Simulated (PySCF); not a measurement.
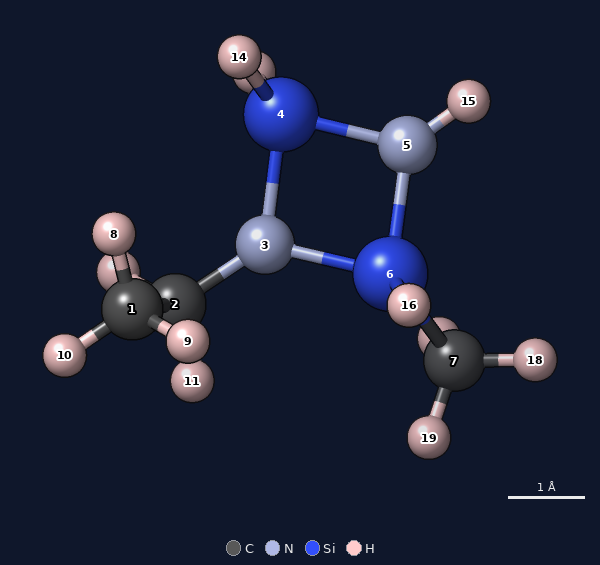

**Figure 1.** The structure (ball-and-stick view, seen at a tilt; atoms are numbered from 1 in the order of the input). Bond lengths as drawn: C–C 1.53 Å, C–H 1.08 to 1.10 Å, C–N 1.43 Å, C–Si 1.89 Å, H–N 1.00 Å, H–Si 1.46 to 1.47 Å and N–Si 1.74 to 1.75 Å.

NMR shielding calculation of C$_{3}$H$_{12}$N$_{2}$Si$_{2}$

System: C$_{3}$H$_{12}$N$_{2}$Si$_{2}$.
Method: GIAO PBE0/pcSseg-1 NMR shielding, non-relativistic, gas phase (PySCF 2.14.0).

The geometry comes from this level: GFN2-xTB. Figures and captions count atoms from 1; the log counts them from 0 in places.

Input
```
{"job": {"kind": "nmr", "xc": "PBE0", "basis": "pcSseg-1"}, "charge": 0, "multiplicity": 1}
C     -2.166126    -0.794200    -1.105372
C     -1.222721     0.407516    -1.035459
N     -0.335536     0.350279     0.087718
Si    -0.596855     0.744450     1.764168
N      0.979182     0.041387     1.962496
Si     1.170688    -0.504953     0.318368
C      2.648272     0.186075    -0.635723
H     -2.773238    -0.836800    -0.204737
H     -1.587521    -1.711847    -1.174172
H     -2.819094    -0.720170    -1.971926
H     -0.628781     0.450357    -1.955361
H     -1.816652     1.326865    -0.972924
H     -0.671683     2.182866     2.006051
H     -1.662140     0.003981     2.440570
H      1.531447    -0.117148     2.783380
H      1.077150    -1.965591     0.184582
H      2.704869     1.266861    -0.558200
H      3.575643    -0.227357    -0.253710
H      2.583292    -0.073319    -1.687211
```

The first line tells a small driver script what to run in PySCF; the rest is the geometry in Å.

Run on 1 CPU thread, shared host.

Run as:
```bash
OMP_NUM_THREADS=1 python <driver script> task.json out
```

Log
```
coarse grid: 16072 points
cycle   1  E = -809.4004072553  dE =  7.207e-01  |g| = 6.933e-01  |ddm| = 3.899e+00
cycle   2  E = -809.3028492175  dE =  9.756e-02  |g| = 9.525e-01  |ddm| = 1.544e+00
cycle   3  E = -809.5077524294  dE = -2.049e-01  |g| = 9.883e-02  |ddm| = 1.032e+00
cycle   4  E = -809.5096837562  dE = -1.931e-03  |g| = 3.439e-02  |ddm| = 1.089e-01
cycle   5  E = -809.5099609676  dE = -2.772e-04  |g| = 6.994e-03  |ddm| = 3.292e-02
cycle   6  E = -809.5099687264  dE = -7.759e-06  |g| = 3.409e-03  |ddm| = 8.386e-03
cycle   7  E = -809.5099711499  dE = -2.424e-06  |g| = 4.663e-04  |ddm| = 3.222e-03
final grid: 143928 points
cycle   8  E = -809.5459042186  dE = -2.815e-05  |g| = 8.937e-03  |ddm| = 2.218e-02
cycle   9  E = -809.5458930622  dE =  1.116e-05  |g| = 1.135e-02  |ddm| = 1.789e-02
cycle  10  E = -809.5459233125  dE = -3.025e-05  |g| = 1.084e-03  |ddm| = 1.044e-02
cycle  11  E = -809.5459235485  dE = -2.360e-07  |g| = 2.472e-04  |ddm| = 1.047e-03
cycle  12  E = -809.5459235611  dE = -1.252e-08  |g| = 4.836e-05  |ddm| = 2.256e-04
cycle  13  E = -809.5459235613  dE = -2.810e-10  |g| = 2.913e-05  |ddm| = 6.517e-05
```

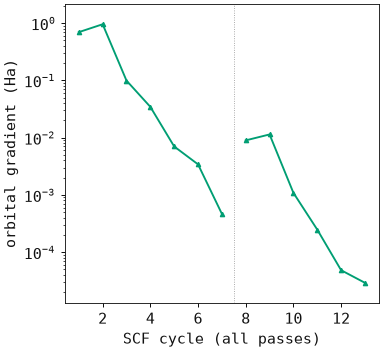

**Figure 2.** Convergence of the self-consistent field: orbital gradient against the SCF cycle. The dotted line marks the change from a coarse to the final integration grid. The first 7 cycles use a coarse grid, the final grid takes over at cycle 8, and the field converges after 13 cycles in all.

```
converged SCF energy = -809.5459235613

GIAO shielding tensors (ppm)
atom      isotropic    diamagn.    paramagn.     s11        s22        s33       span
  0 C      164.037     248.441     -84.403    146.252    160.804    185.055     38.803
  1 C      145.836     240.862     -95.026    123.165    144.877    169.466     46.301
  2 N      220.218     331.047    -110.829    180.994    219.308    260.352     79.358
  3 Si     374.656     882.462    -507.806    346.985    362.065    414.917     67.932
  4 N      251.898     325.072     -73.174    213.237    254.931    287.525     74.288
  5 Si     353.671     882.255    -528.584    301.010    376.526    383.477     82.468
  6 C      182.909     255.830     -72.922    172.396    180.216    196.114     23.718
  7 H       30.502      30.560      -0.058     26.796     29.458     35.253      8.457
  8 H       30.524      31.136      -0.612     26.791     29.890     34.891      8.100
  9 H       30.745      28.539       2.206     26.657     27.411     38.167     11.510
 10 H       28.845      31.370      -2.525     22.886     29.537     34.111     11.225
 11 H       28.818      30.322      -1.504     23.133     28.587     34.735     11.602
 12 H       26.134      30.707      -4.574     22.940     23.379     32.081      9.140
 13 H       25.894      30.767      -4.873     22.767     23.876     31.039      8.272
 14 H       31.910      32.261      -0.351     24.209     26.401     45.121     20.911
 15 H       25.761      31.134      -5.373     22.558     24.126     30.598      8.040
 16 H       31.356      32.021      -0.665     27.216     29.353     37.500     10.283
 17 H       31.484      29.133       2.351     27.651     28.533     38.267     10.616
 18 H       31.375      31.840      -0.466     27.234     29.278     37.611     10.377
```

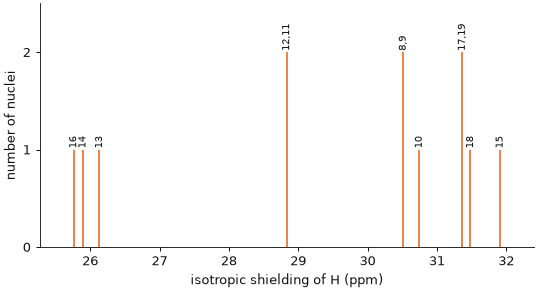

**Figure 3.** Isotropic shieldings of the hydrogen nuclei in this fixed geometry, labelled by atom number; shielding grows to the right, so chemical shift grows to the left. The least shielded is H16 (25.8 ppm), the most shielded H15 (31.9 ppm).

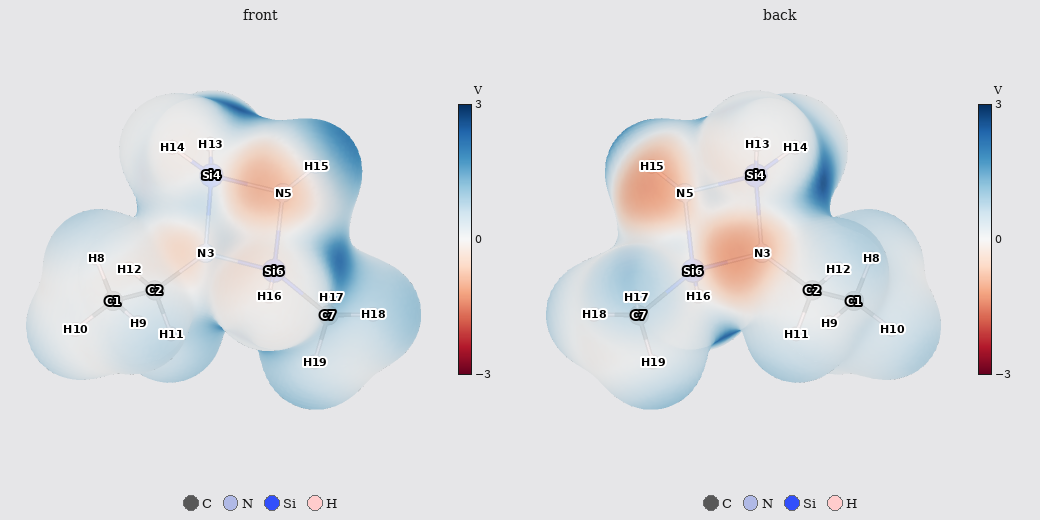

**Figure 4.** The electrostatic potential painted on the density surface at 0.004 e/bohr³, seen face on and from behind; the colour scale runs from red (negative) to blue (positive).

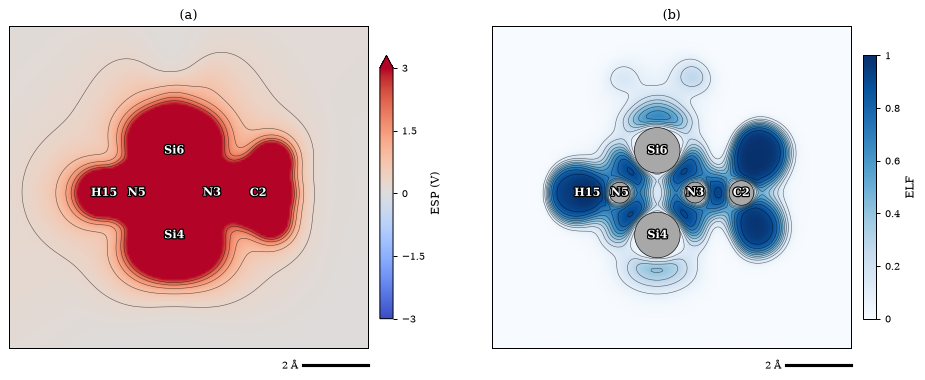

**Figure 5.** (a) electrostatic potential; (b) ELF on the plane of atoms N3, Si4 and N5. Grey discs, where drawn, cover atomic cores. Atoms in the plane: C, N, Si and H. C–N (1.43 Å): the ELF peaks at about 0.90 between the atoms, which marks a shared electron pair. Si–N (1.74 Å): the ELF peaks at about 0.90 between the atoms, which marks a polar covalent bond. The potential has no marked negative region in this plane.

Key numbers

```tsv
quantity	value
outcome	converged
total energy	−809.545924 hartree
HOMO	−6.35 eV
LUMO	−0.02 eV
dipole moment	0.45 D
isotropic shielding, C	145.8 to 182.9 ppm
isotropic shielding, N	220.2 to 251.9 ppm
isotropic shielding, Si	353.7 to 374.7 ppm
isotropic shielding, H	25.8 to 31.9 ppm
wall time	63 s
peak memory	0.86 GiB
```

Hardware: one thread of Arm Neoverse N1. The machine was shared with other jobs.
